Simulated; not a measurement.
**PtSSe/PtSSe (1T bilayer): band gap by G0W0 on PBEsol**

Aim: the quasiparticle gap of PtSSe/PtSSe (1T bilayer), starting from PBEsol.

Main program and level: unnamed code; PBEsol, then G0W0 on it, plane waves, PAW.

## (1) Starting point

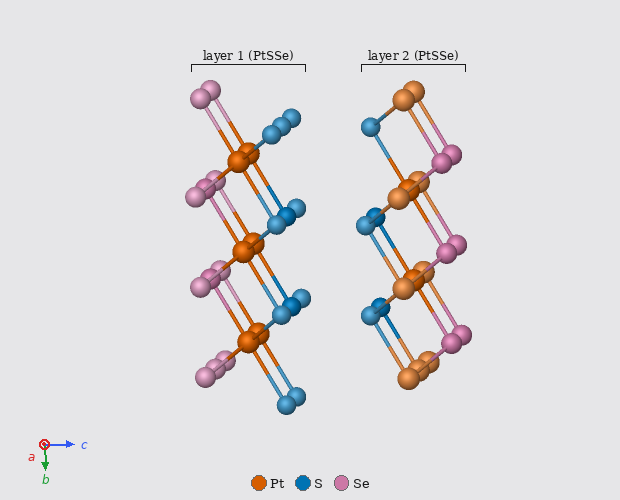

The starting structure, seen from the side, with the c axis across the page (platinum orange, sulfur blue, selenium pink). 1×2×1 cells are drawn. Some periodic images of atoms are drawn too.

The cell holds 6 atoms: 2 Pt, 2 S and 2 Se. Cell: a = 3.660 Å, b = 3.660 Å, c = 43.400 Å, α = 90.0°, β = 90.0°, γ = 120.0°. Regions: layer 1 (PtSSe), 3 atoms (1 Pt, 1 S and 1 Se); layer 2 (PtSSe), 3 atoms (1 Pt, 1 S and 1 Se). Vacuum lies along c.

The start is a generated structure, not a measured one. At the settings of the band run the largest force is still 0.08 eV/Å. Spin-orbit coupling is left out unless a step names it. The Coulomb interaction is cut off across the vacuum.

The logs state that the PAW files were generated under PBE.

## (2) Relaxing the structure

The structure is relaxed first.

This step: DFT, PBEsol-D3(BJ), plane waves, PAW; PAW set soft_1.

File input.yaml:

```yaml
crystal:
  lattice:
    - [3.66, 0.0, 0.0]
    - [-1.83, 3.1696529779, 0.0]
    - [0.0, 0.0, 43.4]
  atoms:
    - { symbol: Pt, position: [0.0, 0.0, 0.4359447004] }
    - { symbol: S, position: [0.3333333333, 0.6666666667, 0.465437788] }
    - { symbol: Se, position: [0.6666666667, 0.3333333333, 0.4064516129] }
    - { symbol: Pt, position: [0.6666666667, 0.3333333333, 0.5640552996] }
    - { symbol: S, position: [0.3333333333, 0.6666666667, 0.534562212] }
    - { symbol: Se, position: [0.0, 0.0, 0.5935483871] }
  periodic: [true, true, false]
kpoints:
  mp_grid: { grid: [6, 6, 1] }
hamiltonian:
  xc: pbesol
  dispersion: d3bj
  pseudopotentials: { kind: paw, paw: { folder: soft_1 }, xc_functional: pbe }
scf:
  occupations: { method: fermi_dirac, width: 0.02 }
relax:
  f_tol: 0.01
  max_steps: 100
  cell: {}
output:
  write_density: true
  write_potential: true
  elf: true
  volumetric_format: npy
```

Command:

```sh
dft run input.yaml --threads 8 --pin off --max-ram 17510MiB --backend cpu --events-out ev --progress --plain --runs-dir out
```

Numbers of over 12 decimals in the logs are rounded to 6 here.

Log:

```text
Engine: dft, aarch64-unknown-linux-gnu
Pseudopotentials: kind: paw
Pseudopotential: Pt, paw, valence charge 18, recommended cutoff 420 eV (normal), soft_1/Pt.paw
Pseudopotential: S, paw, valence charge 6, recommended cutoff 420 eV (normal), soft_1/S.paw
Pseudopotential: Se, paw, valence charge 16, recommended cutoff 420 eV (normal), soft_1/Se.paw
Functional definition: PBEsol
  exchange = pbesol_x
  correlation = pbesol_c
Crystal: 6 atoms, lattice volume = 503.480 Å³
Basis set: ecut = 420 eV, 9769 PW (Γ), exchange–correlation on 50×50×600 points (8 copies of the dense FFT grid, shifted against one another)
Bands: 48, of which v1, the nominal top of the filled ones, is band 40 counted from 1 (39 counted from 0)
Symmetry: 12 space group operations
Space group: P-3m1 (ITA 164), of the structure as read, at distance tolerance 8.0e-5 Å
k-points: 7 of 36
Non-local potential: Pt, projectors of the file, l = 0: 3, l = 1: 2, l = 2: 2, l = 3: 1
Non-local potential: S, projectors of the file, l = 0: 2, l = 1: 2, l = 2: 1
Non-local potential: Se, projectors of the file, l = 0: 2, l = 1: 2, l = 2: 3, l = 3: 1
PAW form: soft (Blöchl's): semilocal exchange-correlation on the pseudo side does not see the compensation charge
PAW frozen core: Pt, regenerated for the run's functional, and the local potential with it (the file was generated under x = pbe(κ = 0.804, μ = 0.219515), c = pbe(β = 0.066725))
PAW frozen core: S, regenerated for the run's functional, and the local potential with it (the file was generated under x = pbe(κ = 0.804, μ = 0.219515), c = pbe(β = 0.066725))
PAW frozen core: Se, regenerated for the run's functional, and the local potential with it (the file was generated under x = pbe(κ = 0.804, μ = 0.219515), c = pbe(β = 0.066725))
PAW one-centre angular grid: Pt, 590 points (default); XC on 64 Gauss nodes
PAW one-centre angular grid: S, 110 points (default); XC on 64 Gauss nodes
PAW one-centre angular grid: Se, 590 points (default); XC on 64 Gauss nodes
Initial density: superposition of atomic densities (neutral atoms: chi_scale 0, normalization atom)
Initial wavefunctions: pseudopotential atomic-orbital guess
Functional: x = pbesol(κ = 0.804, μ = 0.123457), c = pbesol(β = 0.046)
SCF iter   1: F=—  HF=-37394.782541 eV  |F-HF|=—  |Δ(HF+E_count)|=         —  Δρ=4.35e-2  dr2=1.16e1  ethr=3.10e-3  ⟨swp⟩=17.3  Hψ=2269  notcnv=0
preconditioner: auto → Resta (q_TF=auto, 2.008 Å⁻¹)  ε∞=2.5  [insulator: Δε(μ)=1.376 eV  Ē_g=8.938 eV  σ=0.020 eV  W_gap=1.00  n_scr=56 (ndim 8)  ℏωp=11.0 eV  f_vac=0.727  D(μ)=0.00/eV (n_scr^D=0)  ε∞_Penn≈2.5  vacuum switching on, ρ_ref=5.8e-3 e/Å³]
SCF iter   2: F=—  HF=-37393.914164 eV  |F-HF|=—  |Δ(HF+E_count)|=   8.68e-1  Δρ=2.64e-2  dr2=8.51e0  ethr=3.10e-3  ⟨swp⟩=4.4  Hψ=943  notcnv=0  defer=28
SCF iter   3: F=—  HF=-37392.707260 eV  |F-HF|=—  |Δ(HF+E_count)|=    1.21e0  Δρ=1.04e-2  dr2=9.86e-1  ethr=3.10e-3  ⟨swp⟩=4.0  Hψ=696  notcnv=0  defer=18
SCF iter   4: F=—  HF=-37392.631887 eV  |F-HF|=—  |Δ(HF+E_count)|=   7.54e-2  Δρ=7.23e-3  dr2=2.30e-1  ethr=1.23e-3  ⟨swp⟩=3.4  Hψ=571  notcnv=0  defer=22
SCF iter   5: F=—  HF=-37392.614336 eV  |F-HF|=—  |Δ(HF+E_count)|=   1.76e-2  Δρ=3.17e-3  dr2=1.05e-1  ethr=2.87e-4  ⟨swp⟩=2.4  Hψ=481  notcnv=0  defer=22
SCF iter   6: F=—  HF=-37392.604247 eV  |F-HF|=—  |Δ(HF+E_count)|=   1.01e-2  Δρ=6.29e-4  dr2=5.04e-3  ethr=1.31e-4  ⟨swp⟩=3.0  Hψ=463  notcnv=0  defer=22
SCF iter   7: F=—  HF=-37392.604931 eV  |F-HF|=—  |Δ(HF+E_count)|=   6.85e-4  Δρ=1.85e-4  dr2=3.19e-4  ethr=6.30e-6  ⟨swp⟩=3.0  Hψ=619  notcnv=0  defer=22
SCF iter   8: F=—  HF=-37392.604937 eV  |F-HF|=—  |Δ(HF+E_count)|=   5.76e-6  Δρ=8.07e-5  dr2=4.76e-5  ethr=3.99e-7  ⟨swp⟩=3.3  Hψ=694  notcnv=0  defer=22
SCF iter   9: F=—  HF=-37392.604874 eV  |F-HF|=—  |Δ(HF+E_count)|=   6.31e-5  Δρ=5.00e-5  dr2=1.84e-5  ethr=5.95e-8  ⟨swp⟩=3.0  Hψ=671  notcnv=0  defer=22
SCF iter  10: F=—  HF=-37392.604869 eV  |F-HF|=—  |Δ(HF+E_count)|=   4.71e-6  Δρ=1.34e-5  dr2=2.61e-6  ethr=2.30e-8  ⟨swp⟩=3.1  Hψ=629  notcnv=0  defer=22
SCF iter  11: F=-37392.604869 eV  HF=-37392.604869 eV  |F-HF|=6.34e-8  |Δ(HF+E_count)|=   2.54e-7  Δρ=2.23e-6  dr2=9.25e-8  ethr=1.25e-10  ⟨swp⟩=14.0  Hψ=3560  notcnv=0
SCF 1 converged in 11 iterations: F = -37392.604869 eV  dr2 = 9.25e-8
  greatest PAW one-centre occupation: 1.000 electrons in one spin orbital (limit 2), on the Pt atom at site 3 (counted from 0), in its partial waves of l = 0
relax step   1: F+E_penalty+E_count = -37392.60486879 eV  Δ(F+E_penalty+E_count) = +0.000e0 eV  max|allowed force component| = 1.268e0 eV/Å  Δτ_max = 0.0000 Å  P = -6.445 N/m  Ω = 503.480 Å³  fix = [c, alpha, beta]  reactions: c +0.000 N/m  (11 SCF iters, dr2 threshold 1.00e-7 eV, accepted)
[...]
relax step   2: F+E_penalty+E_count = -37392.79980084 eV  Δ(F+E_penalty+E_count) = -1.949e-1 eV  max|allowed force component| = 3.890e-1 eV/Å  Δτ_max = 0.1945 Å  P = +1.008 N/m  Ω = 488.242 Å³  energy of the carried Pulay correction = +9.268e-4 eV  fix = [c, alpha, beta]  reactions: c +0.000 N/m  (8 SCF iters, dr2 threshold 6.00e-7 eV, accepted)
[...]
relax step   3: F+E_penalty+E_count = -37392.81916240 eV  Δ(F+E_penalty+E_count) = -1.936e-2 eV  max|allowed force component| = 2.940e-2 eV/Å  Δτ_max = 0.0446 Å  P = -0.313 N/m  Ω = 486.109 Å³  energy of the carried Pulay correction = +1.059e-3 eV  fix = [c, alpha, beta]  reactions: c +0.000 N/m  (7 SCF iters, dr2 threshold 6.00e-7 eV, accepted)
[...]
relax step   4: F+E_penalty+E_count = -37392.81998104 eV  Δ(F+E_penalty+E_count) = -8.186e-4 eV  max|allowed force component| = 1.245e-2 eV/Å  Δτ_max = 0.0061 Å  P = -0.027 N/m  Ω = 484.190 Å³  energy of the carried Pulay correction = +1.178e-3 eV  fix = [c, alpha, beta]  reactions: c +0.000 N/m  (7 SCF iters, dr2 threshold 7.48e-8 eV, accepted)
[...]
relax step   5: F+E_penalty+E_count = -37392.82003795 eV  Δ(F+E_penalty+E_count) = -5.691e-5 eV  max|allowed force component| = 8.392e-3 eV/Å  Δτ_max = 0.0135 Å  P = -0.049 N/m  Ω = 483.907 Å³  energy of the carried Pulay correction = +1.196e-3 eV  fix = [c, alpha, beta]  reactions: c +0.000 N/m  (9 SCF iters, dr2 threshold 9.69e-9 eV, accepted)
[...]
relax step   6: F+E_penalty+E_count = -37392.81879343 eV  Δ(F+E_penalty+E_count) = +1.245e-3 eV  max|allowed force component| = 8.146e-3 eV/Å  Δτ_max = 0.0000 Å  P = -0.046 N/m  Ω = 483.907 Å³  fix = [c, alpha, beta]  reactions: c +0.000 N/m  stress off target by 4.61e-2 N/m on what of the cell is left free  SCF on the basis re-selected at this cell (its energy is not comparable with the rows above)  (8 SCF iters)
basis re-selected at this cell: Δ(F+E_penalty+E_count) = +1.245e-3 eV, ΔP = +0.002 N/m vs the last step (what re-selecting the basis moved, of the pressure what is left beyond the Pulay correction that the steps carried, after the strain that the cell walked since its last selection, with what the two solves' SCF thresholds leave and, on support functions, any second-order correction that the steps lacked; it is no measure of the basis error at this ecutwfc). The dense FFT grid was sized anew with the basis: this SCF ran on 24×24×300 points, the steps before it on 25×25×300, so part of this shift can come from that change (see relax.cell in the input reference). [rest of the remark cut]
WARN: The output density's exchange-correlation potential varies sharply where the density is thin. Do not read a vacuum level from v_tot or v_xc, or from such a field of the output density. On a cell that repeats whose density bears no net charge and no dipole along the vacuum's axis use v_es (v_loc + v_h of the components); under efield.dipole_correction with no amplitude use v_es + v_field, which holds any externa [...]
SCF converged after 8 iterations
Free energy (F): -37392.818793 eV
Harris-Foulkes:  -37392.818793 eV  (|F-HF|=4.37e-11)
Internal energy: -37392.818793 eV  (E = F + TS)
E sigma→0 (E₀):  -37392.818793 eV
Fermi energy:    -4.567412 eV
--- Per-component energies (eV) ---
  E_band       = -2642.591250
  E_kinetic    = 1625.230449
  E_local      = -375818.712972  (includes V_loc(G=0)·N_el)
  E_nonlocal   = -222.200732
  E_hartree    = 186849.704191
  E_xc         = -806.954018
  E_vxc        = -887.296368  (∫ρ·V_xc dr)
  E_paw        = -24049.084377  (= ΣΔE_a)
  E_vpaw       = -1039.021025  (= ΣTr[D̂ρ^β])
  E_aug_tail   = 0.001482  (compensation charges beyond the density's cutoff)
  E_ewald      = 175028.142279
  E_disp       = -1.659959  (pairwise vdW)
  E_core_change = 2.714865  (= ΣΔE_core)
  E_smearing   = -0.000000  (= −TS)
  E_closure    = 0.000000  (closes the sum)
  Σ components = -37392.818793   (vs F -37392.818793, Δ=0.00e0)
--- Forces (eV/Å), atoms counted from 1 ---
  atom   1  Pt     0.00000000     0.00000000    -0.00012692
  atom   2  S     -0.00000000     0.00000000    -0.00296099
  atom   3  Se     0.00000000    -0.00000000     0.00814631
  atom   4  Pt     0.00000000    -0.00000000     0.00012692
  atom   5  S      0.00000000    -0.00000000     0.00296099
  atom   6  Se    -0.00000000     0.00000000    -0.00814631
  max |Σ_I F_I| component: 4.63e-18 eV/Å
--- 2D stress c σ (N/m, compression-positive) ---
       -0.046144      -0.000000      -0.000000
       -0.000000      -0.046144      -0.000000
        0.000000       0.000000       0.000000
  P = ½ c Tr σ = -0.0461 N/m
--- Band table (eV; the first three rows and the last of 7) ---
  k-point 0: bands = [... 36 lower, -5.8008, -5.7193, -5.7193, -5.5889, -2.4890, -2.4890, -2.3725, -2.3725, ... 4 higher]
  k-point 1: bands = [... 36 lower, -5.9250, -5.8029, -5.7279, -5.0745, -3.8902, -3.6824, -2.8565, -2.7404, ... 4 higher]
  k-point 2: bands = [... 36 lower, -6.5453, -6.4864, -6.4387, -5.8943, -3.8209, -3.4044, -2.9204, -2.7881, ... 4 higher]
  k-point 6: bands = [... 36 lower, -6.6778, -6.6778, -6.6502, -6.1308, -4.0823, -3.7738, -3.4372, -3.4372, ... 4 higher]
  ° read free of the cell's end (the report's vacuum.weakly_bound_levels)
--- Relaxed structure (5 steps of the walk, 5 accepted, 1 SCFs on fresh bases) ---
  F+E_penalty+E_count = -37392.81879343 eV   max|allowed force component| = 8.146e-3 eV/Å   (the final SCF, on the basis selected at the relaxed cell)
  cell:  # Å, volume = 483.9068 Å³
    - [3.588151, 0.0, 0.0]
    - [-1.794075, 3.107430, 0.0]
    - [0.0, 0.0, 43.4]
  atoms:
    - { symbol: Pt, position: [0, 0, 0.434245] }
    - { symbol: S, position: [0.333333, 0.666667, 0.461858] }
    - { symbol: Se, position: [0.666667, 0.333333, 0.403364] }
    - { symbol: Pt, position: [0.666667, 0.333333, 0.565755] }
    - { symbol: S, position: [0.333333, 0.666667, 0.538142] }
    - { symbol: Se, position: [0, 0, 0.596636] }
```

Wall time 12 s (8 threads of Arm Neoverse V1, shared host); peak memory 1.2 GiB.

Relaxation path:

```
step  energy less that of the first step (eV)  largest force component (eV/Å)  volume (Å³)
   1                                   0.0000                          1.2676       503.48
   2                                  -0.1949                          0.3890       488.24
   3                                  -0.2143                          0.0294       486.11
   4                                  -0.2151                          0.0124       484.19
   5                                  -0.2152                          0.0084       483.91
  6*                                  -0.2139                          0.0081       483.91
```

Relaxation steps marked * repeat the geometry before them on a plane-wave basis chosen anew for their cell, so energy and pressure can jump there.

The run keeps the 12 symmetry operations that it works with, so distortions that break them were not tested.

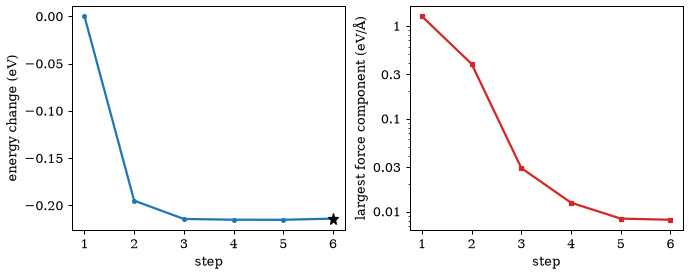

Energy and largest force along the relaxation. Stars mark steps on a basis chosen anew.

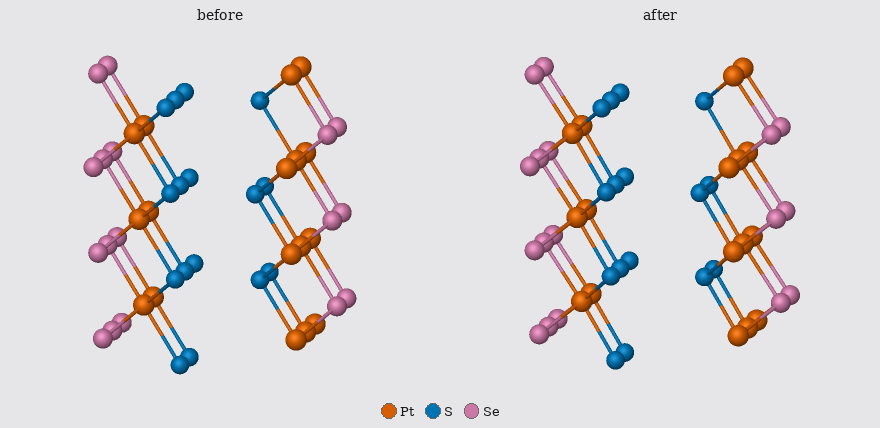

The structure before and after the relaxation, drawn at the same scale.

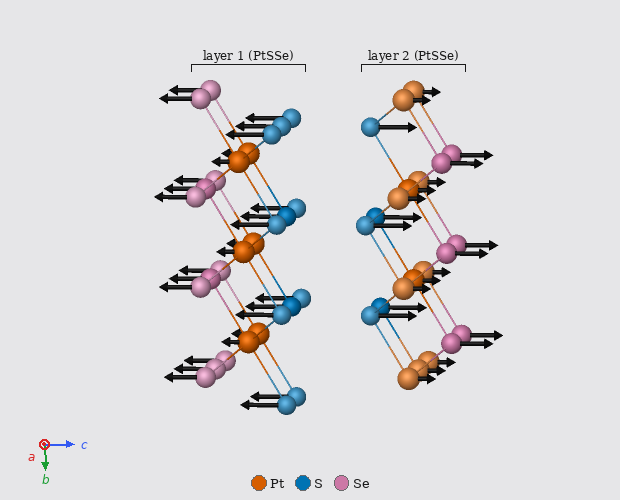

Displacements in the relaxation, exaggerated, measured against the changing cell; the longest in the cell stands for 0.16 Å. 1×2×1 cells are drawn. Some periodic images of atoms are drawn too.

```
cell as run  before  after  change
      a (Å)   3.660  3.588  -2.0 %
      b (Å)   3.660  3.588  -2.0 %
```

The atoms that moved most (Å, along periodic axes as changes of fractional coordinates times the final cell, across vacuum about the mean position):

```
atom     dx     dy      dz  length
  S2  0.000  0.000  -0.155   0.155
  S5  0.000  0.000   0.155   0.155
 Se6  0.000  0.000   0.134   0.134
 Se3  0.000  0.000  -0.134   0.134
 Pt4  0.000  0.000   0.074   0.074
 Pt1  0.000  0.000  -0.074   0.074
```

The relaxed structure:

```xyz
6
Lattice="3.5882 0.0000 0.0000 -1.7941 3.1074 0.0000 0.0000 0.0000 43.4000" Properties=species:S:1:pos:R:3
Pt    0.0000    0.0000   18.8462
S     0.0000    2.0716   20.0446
Se    1.7941    1.0358   17.5060
Pt    1.7941    1.0358   24.5538
S     0.0000    2.0716   23.3554
Se    0.0000    0.0000   25.8940
```

The program's warnings for this run: xc potential rough in thin density.

## (3) The PBEsol band structure

Levels along a band path and on the mesh show where this functional puts the band edges.

This step: DFT, PBEsol, plane waves, PAW; PAW set soft_1.

The cell differs from the one that the last finished run ended in (c 43.400 → 40.000 Å).

File input.yaml:

```yaml
crystal:
  lattice:
    - [3.5881508399, 0.0, 0.0]
    - [-1.7940754199, 3.10742978, 0.0]
    - [0.0, 0.0, 40.0]
  atoms:
    - { symbol: Pt, position: [0.0, 0.0, 0.4286556576] }
    - { symbol: S, position: [0.3333333333, 0.6666666667, 0.4586162139] }
    - { symbol: Se, position: [0.6666666667, 0.3333333333, 0.3951504528] }
    - { symbol: Pt, position: [0.6666666667, 0.3333333333, 0.5713443424] }
    - { symbol: S, position: [0.3333333333, 0.6666666667, 0.5413837861] }
    - { symbol: Se, position: [0.0, 0.0, 0.6048495472] }
  periodic: [true, true, false]
kpoints:
  mp_grid: { grid: [6, 6, 1] }
  band_path:
    path:
      - [0, 0, 0]
      - [0.5, 0, 0]
      - [0.3333333333333, 0.3333333333333, 0]
      - [0, 0, 0]
    npoints: 10
hamiltonian:
  xc: pbesol
  pseudopotentials: { kind: paw, paw: { folder: soft_1 }, xc_functional: pbe }
scf:
  occupations: { method: fermi_dirac, width: 0.02 }
  n_extra_bands: 6
output:
  eigenvalues: true
  forces: true
  stress: true
  write_density: true
  write_potential: true
  elf: true
  volumetric_format: npy
```

Log:

```text
[...]
Crystal: 6 atoms, lattice volume = 445.997 Å³
Basis set: ecut = 420 eV, 8575 PW (Γ), exchange–correlation on 48×48×540 points (8 copies of the dense FFT grid, shifted against one another)
Bands: 46, of which v1, the nominal top of the filled ones, is band 40 counted from 1 (39 counted from 0)
Symmetry: 12 space group operations
[...]
k-points: 7 of 36
[...]
SCF iter   1: F=—  HF=-37393.376650 eV  |F-HF|=—  |Δ(HF+E_count)|=         —  Δρ=4.64e-2  dr2=1.12e1  ethr=3.10e-3  ⟨swp⟩=16.7  Hψ=2083  notcnv=0
[...]
SCF iter  11: F=-37391.158822 eV  HF=-37391.158822 eV  |F-HF|=3.81e-9  |Δ(HF+E_count)|=   8.68e-8  Δρ=1.01e-6  dr2=1.43e-8  ethr=1.25e-10  ⟨swp⟩=28.3  Hψ=3470  notcnv=0
SCF 1 converged in 11 iterations: F = -37391.158822 eV  dr2 = 1.43e-8
[...]
NSCF: frozen V_eff on 31 k-points
[...]
SCF converged after 11 iterations
Free energy (F): -37391.158822 eV
[...]
Internal energy: -37391.158822 eV  (E = F + TS)
E sigma→0 (E₀):  -37391.158822 eV
Fermi energy:    -4.567478 eV
[...]
--- Forces (eV/Å), atoms counted from 1 ---
  atom   1  Pt     0.00000000     0.00000000    -0.07680230
  atom   2  S      0.00000000    -0.00000000    -0.04301278
  atom   3  Se    -0.00000000     0.00000000    -0.05876285
  atom   4  Pt     0.00000000    -0.00000000     0.07680230
  atom   5  S     -0.00000000     0.00000000     0.04301278
  atom   6  Se     0.00000000    -0.00000000     0.05876285
  max |Σ_I F_I| component: 2.08e-17 eV/Å
--- 2D stress c σ (N/m, compression-positive) ---
        2.415011      -0.000000       0.000000
       -0.000000       2.415011       0.000000
        0.000000       0.000000       0.000000
  P = ½ c Tr σ = 2.4150 N/m
--- Band table (eV; the first three rows and the last of 7) ---
  k-point 0: bands = [... 36 lower, -5.8009, -5.7194, -5.7194, -5.5889, -2.4891, -2.4891, -2.3726, -2.3726, ... 2 higher]
  k-point 1: bands = [... 36 lower, -5.9251, -5.8030, -5.7280, -5.0745, -3.8903, -3.6824, -2.8566, -2.7404, ... 2 higher]
  k-point 2: bands = [... 36 lower, -6.5453, -6.4865, -6.4388, -5.8944, -3.8210, -3.4045, -2.9204, -2.7882, ... 2 higher]
  k-point 6: bands = [... 36 lower, -6.6779, -6.6779, -6.6503, -6.1309, -4.0824, -3.7738, -3.4373, -3.4373, ... 2 higher]
```

The job ended after 4.7 s (8 threads; peak memory 1.2 GiB; 34 s of CPU time).

This step gave:

```yaml
filled_bands: 40
gap: 0.7919 eV
valence_top_at: k = (0.100, 0.100, 0.000)
conduction_bottom_at: k = (0.250, 0.000, 0.000)
least_direct_gap: 1.012 eV
cell_height: 40 Å
thickness_between_outer_atoms: 8.388 Å
ionisation_potential_top_face: 5.037 eV
electron_affinity_top_face: 4.245 eV
```

Over mesh and path the gap is 0.792 eV, from k = (0.100, 0.100, 0.000) to k = (0.250, 0.000, 0.000). The least direct gap found is 1.012 eV, at k = (0.200, 0.000, 0.000). On the 6×6×1 mesh alone the same run gives 0.992 eV, so that mesh misses an edge of PBEsol: 0.992 − 0.792 = +0.200 eV. The program's warnings for this run: xc potential rough in thin density.

The electronic bands at the labelled points (eV, zero at the top of the highest nominally filled band):

```
point  band 37  band 38  band 39  band 40  band 41  band 42  band 43  band 44
    Γ    -0.76    -0.68    -0.68    -0.55     2.55     2.55     2.66     2.66
    M    -2.55    -2.53    -2.36    -1.71     2.00     2.21     2.25     2.39
    K    -1.64    -1.64    -1.61    -1.09     0.95     1.26     1.60     1.60
    Γ    -0.76    -0.68    -0.68    -0.55     2.55     2.55     2.66     2.66
```

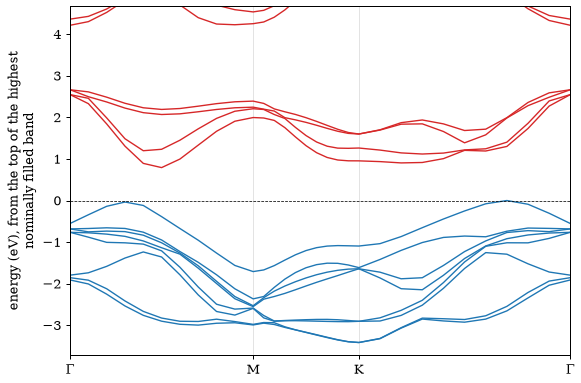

Electronic bands along the path; lines of filled and empty bands in two colours.

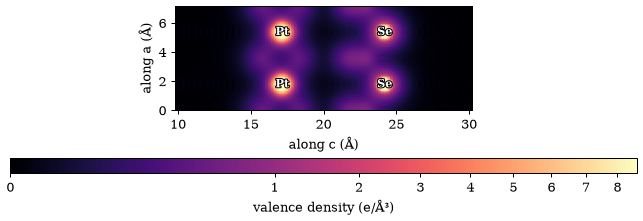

Valence density in the ca plane at fractional y = 0.000, with atoms of Pt and Se within 0.2 Å of it. It is the smooth field of the valence electrons, not physical close to the nuclei. The map starts off the cell's origin, so that atoms lie inside it. The colour scale is stretched toward low values. The far vacuum is left out of the map.

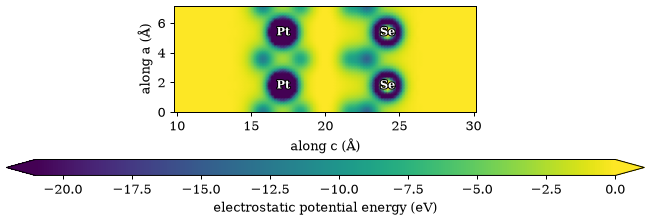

Electrostatic potential energy in the ca plane at fractional y = 0.000, with atoms of Pt and Se within 0.2 Å of it. With pseudopotentials it is smooth inside the atoms' cores, unlike the true potential. The map starts off the cell's origin, so that atoms lie inside it. The far vacuum is left out of the map.

[end of part 1 of 2]

[Paths, hosts, dates, memory and timing lines, banners, echoed tables and standing remarks are left out of the program output.]

[Logs are printed without paths, hosts, clocks, repeated set-up lines and the standing remarks that a program may print on its own settings, such as how far it seeks lower states.]

[Runs of the session that timed out or met a known fault of the program may be left out.]

[Cells called generated may have been cut or substituted from an entry of the Crystallography Open Database or the Materials Project.]

[Hosts, paths, dates, database ids (printed as entryN), source tags and the programs' standing remarks are cut or masked in the printed files.]
